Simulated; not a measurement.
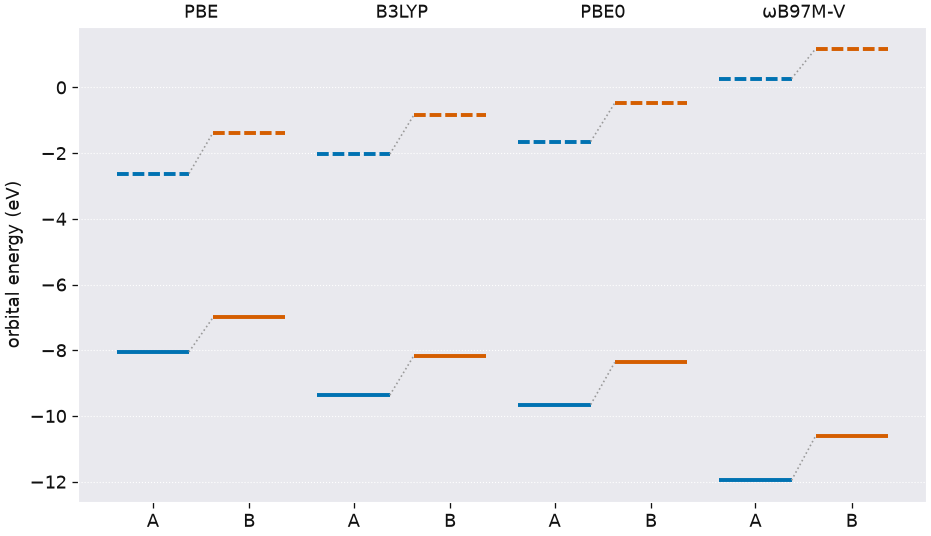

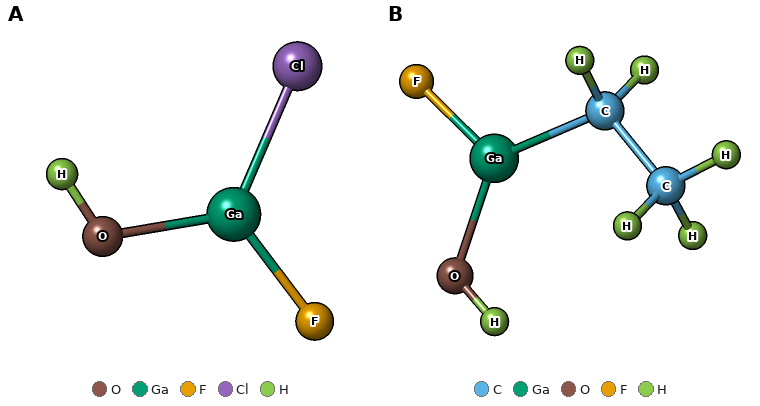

One change: A, GaHOClF (SMILES [OH][Ga]([F])[Cl]), becomes B, C₂H₆FGaO (SMILES C[CH2][Ga]([OH])[F]). Cl on Ga is replaced by C₂H₅. HOMO (solid) and LUMO (dashed) computed in def2-TZVPP at PBE0-D4/def2-TZVP geometries, both minima by their frequencies, gas phase. Empty levels above zero depend strongly on the basis.

Question: What does the change do to HOMO and LUMO?

Answer: PBE: the HOMO rises by 1.05 eV, the LUMO rises by 1.25 eV, and the separation goes from 5.43 to 5.63 eV. B3LYP: the HOMO rises by 1.20 eV, the LUMO rises by 1.19 eV, and the separation goes from 7.34 to 7.32 eV. PBE0: the HOMO rises by 1.29 eV, the LUMO rises by 1.17 eV, and the separation goes from 8.01 to 7.89 eV. ωB97M-V: the HOMO rises by 1.35 eV, the LUMO rises by 0.91 eV, and the separation goes from 12.22 to 11.79 eV.

Question: Do the functionals agree on the effect?

Answer: They agree on the direction for both levels; the HOMO shift lies between 1.05 and 1.35 eV and the LUMO shift between 0.91 and 1.25 eV, while the separations themselves differ by up to 6.8 eV between functionals.

Caveats: one conformer of each flexible molecule.
